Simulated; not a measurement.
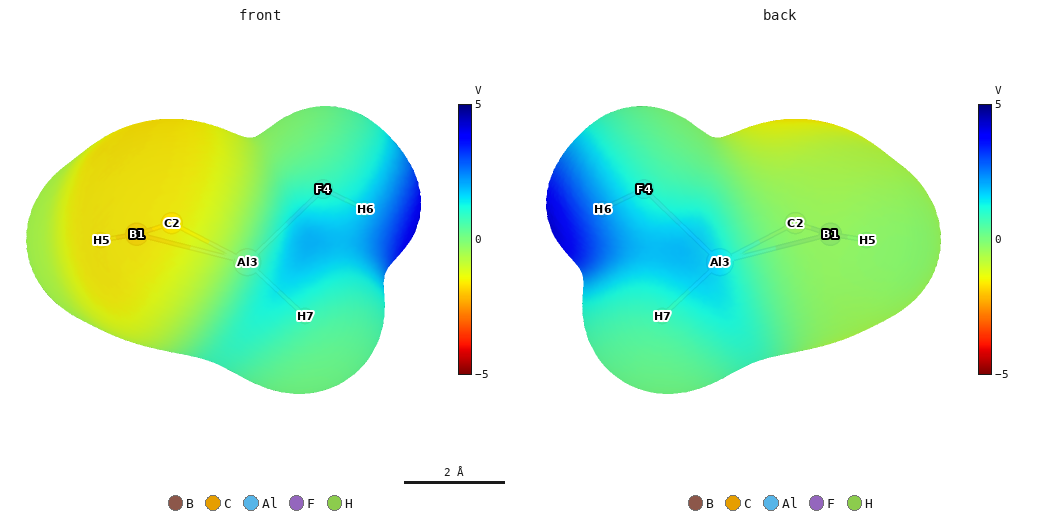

The picture shows: CH3AlBF. The electrostatic potential painted on the density surface at 0.001 e/bohr³, seen from the front and from behind; red is negative and blue positive.

Geometry: PBE0-D4/def2-TZVP.

The calculation used an electronic-structure code, RKS PBE0-D4/def2-TZVPP.

Input file:

```
crystal:
  periodic: [false, false, false]
  atoms:
    - {symbol: B, position_ang: [-1.549220, -0.142392, -1.281820]}
    - {symbol: C, position_ang: [-1.238689, -1.013950, -0.274451]}
    - {symbol: Al, position_ang: [0.441239, -0.473632, -0.046480]}
    - {symbol: F, position_ang: [0.644908, 0.640746, 1.776020]}
    - {symbol: H, position_ang: [-1.960490, 0.543623, -2.151057]}
    - {symbol: H, position_ang: [1.538513, 0.804598, 1.978441]}
    - {symbol: H, position_ang: [2.024182, -0.434376, -0.114222]}
basis:
  gaussian: {orbitals: def2-TZVPP}
hamiltonian: {xc: pbe0, dispersion: d4}
output: {orbitals: {seedname: orbitals}}
```

Command:

```sh
dft run in.yaml --threads 2 --pin off --events-out ev --progress --plain --max-ram 4352MiB
```

### Describe the electrostatic potential map.

The most negative region (about −1.7 V) lies over C2, the most positive (about +4.1 V) over H6.

Time and hardware: the PBE0-D4/def2-TZVPP run behind this (7 atoms in its input) needed 1.9 s of wall time on 2 threads of Arm Neoverse V2. The host was shared, and the program was a development build.
